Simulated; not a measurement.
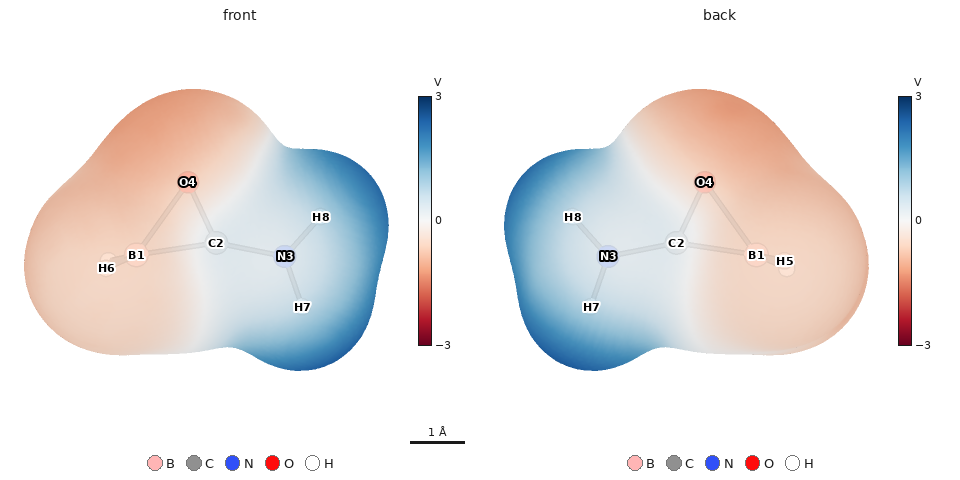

The picture shows: CH$_{4}$BNO. The electrostatic potential painted on the density surface at 0.001 e/bohr³, seen from the front and from behind; red is negative and blue positive.

Geometry: PBE0-D4/def2-TZVP.

Computed with an electronic-structure code, RKS PBE0-D4/def2-TZVPP.

```
atom    x (Å)    y (Å)    z (Å)
   B  -0.9676   0.8809  -0.2813
   C   0.1849  -0.0846  -0.0442
   N   0.9000  -1.0453   0.4914
   O   0.5137   0.6237  -1.0325
   H  -1.8951   0.5096  -0.9377
   H  -1.0007   1.8944   0.3517
   H   0.5501  -1.5555   1.2817
   H   1.8067  -1.2805   0.1150
```

Q: Describe the electrostatic potential map.

A: The most negative region (about −1.2 V) lies over O4, the most positive (about +2.4 V) over H7. O4 is a likely acceptor of a hydrogen bond.

The PBE0-D4/def2-TZVPP single point behind this (8 atoms in its input) took 0.85 s of wall time on 2 threads of AMD EPYC 9R45. The host was shared with other jobs. The program was a development build.
